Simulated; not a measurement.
**EuBi (zincblende): the equilibrium volume**

Aim: the volume at which the pressure of EuBi (zincblende) vanishes. This structure was made by substitution into a known type, so it needn't be the compound's stable form.

Computed with an electronic-structure code (DFT r²SCAN, scalar-relativistic, plane waves, PAW (the target; the first runs use scalar-relativistic PBE), unless a step's input says otherwise).

4 further runs of the same task are left out: 4 that didn't finish. Runs told in other sessions of the task aren't counted.

### 1 The starting structure

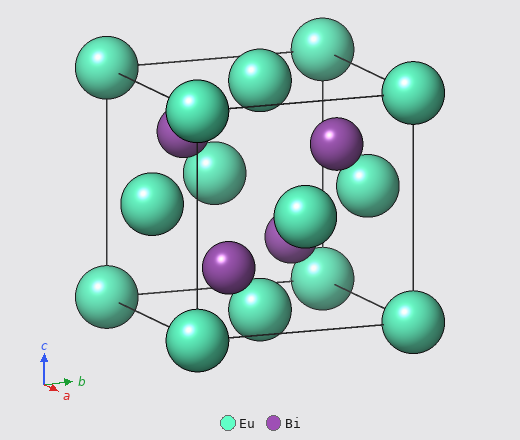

The starting structure, seen slightly off an axis (europium green, bismuth purple). Atoms on the faces are drawn again on the opposite ones. The cell drawn here is the conventional one.

Coordinates:

```
Eu Bi
1.0
     0.00000    3.47008    3.47008
     3.47008    0.00000    3.47008
     3.47008    3.47008    0.00000
Eu Bi
1 1
Direct
  0.00000 0.00000 0.00000
  0.25000 0.25000 0.25000
```

Starting moments: Eu 6.00 μB.

### 2 The first run (PBE, 6×6×6 mesh)

input.yaml

```yaml
crystal:
  lattice:
    - [0.0, 3.4700829639, 3.4700829639]
    - [3.4700829639, 0.0, 3.4700829639]
    - [3.4700829639, 3.4700829639, 0.0]
  atoms:
    - { symbol: Eu, position: [0.0, 0.0, 0.0], spin: 6.0 }
    - { symbol: Bi, position: [0.25, 0.25, 0.25] }
basis:
  ecutwfc: 420
  ecutrho_ratio: 4
kpoints:
  mp_grid: { grid: [6, 6, 6] }
hamiltonian:
  xc: pbe
scf:
  occupations: { method: gaussian, width: 0.05 }
output:
  forces: true
  stress: true
  eigenvalues: true
  populations: true
magnetization:
  spin_polarized: true
```

On the command line:

```sh
dft run input.yaml --threads 2 --pin off --max-ram 2662MiB --backend cpu --events-out ev --progress --plain --runs-dir out
```

Standard output, shortened:

```text
Warning: where an SCF of this run starts from atoms to list the orders of its open shells, Eu (site 0, from 0) starts with 6.32 μB on its 4f shell, in the place of the 6.00 μB that the deck gives it: an open f shell starts with all that it can hold by Hund's first rule. To start from [...]
Warning: RAYON_NUM_THREADS=2 ignored (pool sized by the plan → 2); use --threads N
Eu: projections on atomic orbitals take those of the free atom [Kr 4d10] 4f7 5s2 5p6 5d0 6s2, of charge +0.00 (hamiltonian.pseudopotentials.projection_atoms); the dataset's partial waves leave at most 1.0e-3 of an orbital's norm unspanned inside its sphere
[...]
Pseudopotentials: kind: paw
Pseudopotential: Eu, paw, valence charge 17, recommended cutoff 420 eV (normal), Eu.paw
Pseudopotential: Bi, paw, valence charge 15, recommended cutoff 420 eV (normal), Bi.paw
Functional definition: PBE
[...]
Crystal: 2 atoms, lattice volume = 83.570 Å³
Basis set: ecut = 420 eV, 1639 PW (Γ), exchange–correlation on 72×72×72 points (8 copies of the dense FFT grid, shifted against one another)
Bands: 23, of which v1, the nominal top of the filled ones, is band 16 counted from 1 (15 counted from 0)
Symmetry: 24 space group operations
Space group: F-43m (ITA 216), of the structure as read, at distance tolerance 4.4e-5 Å
Magnetic group: BNS 216.74 (UNI 1576), of the structure as read, at distance tolerance 4.4e-5 Å
k-points: 16 of 216 (time reversal used)
[...]
Starting moments: Σ|m| = 6 μB on 1 of 2 sites
[...]
SCF iter   1: F=—  HF=-21162.715804 eV  |F-HF|=—  |Δ(HF+E_count)|=         —  Δρ=2.48e-2 (↑2.48e-2 ↓1.81e-2)  dr2=7.95e-1  dr2_m=2.47e-1  M=6.201 μB ∫|m|=6.666 μB  β_m=0.30  ethr=2.49e-3  ⟨swp⟩=1.0  Hψ=4108  notcnv=0
[...]
spin=Collinear: Kerker preconditioning applied to the charge; magnetization (m = ρ↑ − ρ↓) channel mixes plain (no charge-response kernel on spin).
[...]
SCF iter  14: F=-21163.140195 eV  HF=-21163.140195 eV  |F-HF|=6.48e-8  |Δ(HF+E_count)|=   2.90e-8  Δρ=8.05e-6 (↑8.05e-6 ↓6.32e-7)  dr2=5.63e-8  dr2_m=1.23e-8  M=6.083 μB ∫|m|=7.052 μB  ethr=8.93e-11  ⟨swp⟩=3.1  Hψ=2710  notcnv=0
[...]
SCF converged after 14 iterations
Magnetization: 6.0831 μB (19.0416 up, 12.9584 down)
Absolute magnetization: 7.0561 μB (∫|ρ↑−ρ↓|, with the PAW one-centre terms)
Spin contamination: 0.4949 ħ² per cell (⟨S²⟩ above its minimum at these occupations)
Per-site moments (μB) at R_I (Å): [(6.512992762211627, 1.2396367499905123), (-0.2450397977131033, 1.2396367499905123)]
Free energy (F): -21163.140195 eV
[...]
E sigma→0 (E₀):  -21163.136741 eV
Entropy (-TS):   -0.006908 eV (-3.454 meV/atom)
Fermi energy:    7.292043 eV
[...]
--- Forces (eV/Å), atoms counted from 1 ---
  atom   1  Eu     0.00000000    -0.00000000    -0.00000000
  atom   2  Bi    -0.00000000     0.00000000     0.00000000
[...]
--- Stress (GPa, compression-positive) ---
        5.875135      -0.000000      -0.000000
       -0.000000       5.875135       0.000000
       -0.000000       0.000000       5.875135
  P = ⅓ Tr σ = 5.8751 GPa (58.751 kbar)
--- Band table (eV; the first three rows and the last of 32) ---
  k-point 0 ↑: bands = ["-33.8184", "-14.0696", "-14.0696", "-14.0696", "-13.9228", "-13.9228", "-12.3930", "-12.3930", "-12.3930", "-2.4777", "6.4681", "6.4681", "6.4681", "6.8405", "6.9741", "6.9741", "6.9741", "7.1249", "7.1249", "7.1249", "9.4636", "10.4118", "10.4118"]
[...]
--- Löwdin populations: 2 sites ---
  site symbol       q [e]    m [muB]
     0     Eu     16.8119     6.6128
     1     Bi     15.1526    -0.5394
  spilling = 0.001109 (of n_electrons = 32.000000)
```

Wall time 12 s (2 threads of Arm Neoverse N1, shared host); peak memory 0.42 GiB.

Result: volume 41.785 Å³/atom, pressure 5.88 GPa, metallic, spin moments in the atoms' spheres Eu 6.51; Bi -0.25 μB.

### 3 Next volume: 43.422 Å³/atom (PBE, 6×6×6 mesh)

input.yaml

```yaml
crystal:
  lattice:
    - [0.0, 3.5148089144, 3.5148089144]
    - [3.5148089144, 0.0, 3.5148089144]
    - [3.5148089144, 3.5148089144, 0.0]
  atoms:
    - { symbol: Eu, position: [0.0, 0.0, 0.0], spin: 7.16 }
    - { symbol: Bi, position: [0.25, 0.25, 0.25] }
basis:
  ecutwfc: 420
  ecutrho_ratio: 4
kpoints:
  mp_grid: { grid: [6, 6, 6] }
hamiltonian:
  xc: pbe
scf:
  occupations: { method: gaussian, width: 0.05 }
output:
  forces: true
  stress: true
  eigenvalues: true
  populations: true
magnetization:
  spin_polarized: true
```

On the command line:

```sh
dft run input.yaml --threads 2 --pin off --max-ram 2662MiB --backend cpu --events-out ev --progress --plain --runs-dir out
```

Standard output, shortened:

```text
Warning: where an SCF of this run starts from atoms to list the orders of its open shells, Eu (site 0, from 0) starts with 6.32 μB on its 4f shell and 0.68 μB on its 5d shell, in the place of the 7.16 μB that the deck gives it: its open shells can hold no more by Hund's first rule. To [...]
Warning: RAYON_NUM_THREADS=2 ignored (pool sized by the plan → 2); use --threads N
Eu: projections on atomic orbitals take those of the free atom [Kr 4d10] 4f7 5s2 5p6 5d0 6s2, of charge +0.00 (hamiltonian.pseudopotentials.projection_atoms); the dataset's partial waves leave at most 1.0e-3 of an orbital's norm unspanned inside its sphere
[...]
Pseudopotentials: kind: paw
Pseudopotential: Eu, paw, valence charge 17, recommended cutoff 420 eV (normal), Eu.paw
Pseudopotential: Bi, paw, valence charge 15, recommended cutoff 420 eV (normal), Bi.paw
Functional definition: PBE
[...]
Crystal: 2 atoms, lattice volume = 86.843 Å³
[...]
SCF converged after 14 iterations
Magnetization: 6.0263 μB (19.0131 up, 12.9869 down)
Absolute magnetization: 7.1285 μB (∫|ρ↑−ρ↓|, with the PAW one-centre terms)
Spin contamination: 0.5572 ħ² per cell (⟨S²⟩ above its minimum at these occupations)
Per-site moments (μB) at R_I (Å): [(6.526950413466441, 1.2556144463438421), (-0.27902707394470516, 1.2556144463438421)]
Free energy (F): -21163.244826 eV
[...]
E sigma→0 (E₀):  -21163.241484 eV
Entropy (-TS):   -0.006685 eV (-3.342 meV/atom)
Fermi energy:    6.874745 eV
[...]
--- Forces (eV/Å), atoms counted from 1 ---
  atom   1  Eu     0.00000000    -0.00000000    -0.00000000
  atom   2  Bi    -0.00000000     0.00000000    -0.00000000
[...]
--- Stress (GPa, compression-positive) ---
        4.407574       0.000000      -0.000000
       -0.000000       4.407574       0.000000
       -0.000000       0.000000       4.407574
  P = ⅓ Tr σ = 4.4076 GPa (44.076 kbar)
--- Band table (eV; the first three rows and the last of 32) ---
[... band rows left out ...]
[...]
--- Löwdin populations: 2 sites ---
  site symbol       q [e]    m [muB]
     0     Eu     16.7608     6.6173
     1     Bi     15.2027    -0.6004
  spilling = 0.001140 (of n_electrons = 32.000000)
```

Run time: 12 s. Hardware: 2 threads of Arm Neoverse N1, shared host; peak memory 0.42 GiB.

This gives: volume 43.422 Å³/atom, pressure 4.41 GPa, no gap, spin moments in the atoms' spheres Eu 6.53; Bi -0.28 μB.

### 4 Volume 48.632 Å³/atom (PBE, 6×6×6 mesh)

input.yaml

```yaml
crystal:
  lattice:
    - [0.0, 3.6501249114, 3.6501249114]
    - [3.6501249114, 0.0, 3.6501249114]
    - [3.6501249114, 3.6501249114, 0.0]
  atoms:
    - { symbol: Eu, position: [0.0, 0.0, 0.0], spin: 7.18 }
    - { symbol: Bi, position: [0.25, 0.25, 0.25] }
basis:
  ecutwfc: 420
  ecutrho_ratio: 4
kpoints:
  mp_grid: { grid: [6, 6, 6] }
hamiltonian:
  xc: pbe
scf:
  occupations: { method: gaussian, width: 0.05 }
output:
  forces: true
  stress: true
  eigenvalues: true
  populations: true
magnetization:
  spin_polarized: true
```

On the command line:

```sh
dft run input.yaml --threads 2 --pin off --max-ram 2662MiB --backend cpu --events-out ev --progress --plain --runs-dir out
```

Standard output, shortened:

```text
Warning: where an SCF of this run starts from atoms to list the orders of its open shells, Eu (site 0, from 0) starts with 6.32 μB on its 4f shell and 0.68 μB on its 5d shell, in the place of the 7.18 μB that the deck gives it: its open shells can hold no more by Hund's first rule. To [...]
Warning: RAYON_NUM_THREADS=2 ignored (pool sized by the plan → 2); use --threads N
Eu: projections on atomic orbitals take those of the free atom [Kr 4d10] 4f7 5s2 5p6 5d0 6s2, of charge +0.00 (hamiltonian.pseudopotentials.projection_atoms); the dataset's partial waves leave at most 1.0e-3 of an orbital's norm unspanned inside its sphere
[...]
Pseudopotentials: kind: paw
Pseudopotential: Eu, paw, valence charge 17, recommended cutoff 420 eV (normal), Eu.paw
Pseudopotential: Bi, paw, valence charge 15, recommended cutoff 420 eV (normal), Bi.paw
Functional definition: PBE
[...]
Crystal: 2 atoms, lattice volume = 97.264 Å³
[...]
SCF converged after 15 iterations
Magnetization: 6.0001 μB (19.0000 up, 13.0000 down)
Absolute magnetization: 7.2572 μB (∫|ρ↑−ρ↓|, with the PAW one-centre terms)
Spin contamination: 0.6347 ħ² per cell (⟨S²⟩ above its minimum at these occupations)
Per-site moments (μB) at R_I (Å): [(6.585539844157242, 1.3039541213567647), (-0.3324723625333826, 1.3039541213567647)]
Free energy (F): -21163.413121 eV
[...]
E sigma→0 (E₀):  -21163.409718 eV
Entropy (-TS):   -0.006807 eV (-3.404 meV/atom)
Fermi energy:    5.751837 eV
[...]
--- Forces (eV/Å), atoms counted from 1 ---
  atom   1  Eu     0.00000000    -0.00000000    -0.00000000
  atom   2  Bi    -0.00000000     0.00000000    -0.00000000
[...]
--- Stress (GPa, compression-positive) ---
        1.065742      -0.000000      -0.000000
       -0.000000       1.065742       0.000000
       -0.000000      -0.000000       1.065742
  P = ⅓ Tr σ = 1.0657 GPa (10.657 kbar)
--- Band table (eV; the first three rows and the last of 32) ---
[... band rows left out ...]
[...]
--- Löwdin populations: 2 sites ---
  site symbol       q [e]    m [muB]
     0     Eu     16.6384     6.6589
     1     Bi     15.3218    -0.6679
  spilling = 0.001244 (of n_electrons = 32.000000)
```

Run time: 13 s. Hardware: 2 threads of Arm Neoverse N1, shared host; peak memory 0.4 GiB.

Result: volume 48.632 Å³/atom, pressure 1.07 GPa, a metal on this mesh, spin moments in the atoms' spheres Eu 6.59; Bi -0.33 μB.

### 5 Next volume: 51.279 Å³/atom (PBE, 6×6×6 mesh)

input.yaml

```yaml
crystal:
  lattice:
    - [0.0, 3.7151713321, 3.7151713321]
    - [3.7151713321, 0.0, 3.7151713321]
    - [3.7151713321, 3.7151713321, 0.0]
  atoms:
    - { symbol: Eu, position: [0.0, 0.0, 0.0], spin: 7.24 }
    - { symbol: Bi, position: [0.25, 0.25, 0.25] }
basis:
  ecutwfc: 420
  ecutrho_ratio: 4
kpoints:
  mp_grid: { grid: [6, 6, 6] }
hamiltonian:
  xc: pbe
scf:
  occupations: { method: gaussian, width: 0.05 }
output:
  forces: true
  stress: true
  eigenvalues: true
  populations: true
magnetization:
  spin_polarized: true
```

On the command line:

```sh
dft run input.yaml --threads 2 --pin off --max-ram 2662MiB --backend cpu --events-out ev --progress --plain --runs-dir out
```

Standard output, shortened:

```text
Warning: where an SCF of this run starts from atoms to list the orders of its open shells, Eu (site 0, from 0) starts with 6.32 μB on its 4f shell and 0.68 μB on its 5d shell, in the place of the 7.24 μB that the deck gives it: its open shells can hold no more by Hund's first rule. To [...]
Warning: RAYON_NUM_THREADS=2 ignored (pool sized by the plan → 2); use --threads N
Eu: projections on atomic orbitals take those of the free atom [Kr 4d10] 4f7 5s2 5p6 5d0 6s2, of charge +0.00 (hamiltonian.pseudopotentials.projection_atoms); the dataset's partial waves leave at most 1.0e-3 of an orbital's norm unspanned inside its sphere
[...]
Pseudopotentials: kind: paw
Pseudopotential: Eu, paw, valence charge 17, recommended cutoff 420 eV (normal), Eu.paw
Pseudopotential: Bi, paw, valence charge 15, recommended cutoff 420 eV (normal), Bi.paw
Functional definition: PBE
[...]
Crystal: 2 atoms, lattice volume = 102.557 Å³
[...]
SCF converged after 15 iterations
Magnetization: 6.0000 μB (19.0000 up, 13.0000 down)
Absolute magnetization: 7.3113 μB (∫|ρ↑−ρ↓|, with the PAW one-centre terms)
Spin contamination: 0.6623 ħ² per cell (⟨S²⟩ above its minimum at these occupations)
Per-site moments (μB) at R_I (Å): [(6.614565881455786, 1.3271910106167377), (-0.35451663631449204, 1.3271910106167377)]
Free energy (F): -21163.429093 eV
[...]
E sigma→0 (E₀):  -21163.425728 eV
Entropy (-TS):   -0.006730 eV (-3.365 meV/atom)
Fermi energy:    5.274065 eV
[...]
--- Forces (eV/Å), atoms counted from 1 ---
  atom   1  Eu     0.00000000    -0.00000000    -0.00000000
  atom   2  Bi    -0.00000000     0.00000000     0.00000000
[...]
--- Stress (GPa, compression-positive) ---
       -0.048316       0.000000      -0.000000
        0.000000      -0.048316      -0.000000
       -0.000000      -0.000000      -0.048316
  P = ⅓ Tr σ = -0.0483 GPa (-0.483 kbar)
--- Band table (eV; the first three rows and the last of 32) ---
[... band rows left out ...]
[...]
--- Löwdin populations: 2 sites ---
  site symbol       q [e]    m [muB]
     0     Eu     16.5891     6.6822
     1     Bi     15.3691    -0.6910
  spilling = 0.001304 (of n_electrons = 32.000000)
```

Run time: 13 s. Hardware: 2 threads of Arm Neoverse N1, shared host; peak memory 0.41 GiB.

Read off: volume 51.279 Å³/atom, pressure -0.05 GPa, no gap, spin moments in the atoms' spheres Eu 6.61; Bi -0.35 μB.

(Part 1 of 2 ends here.)
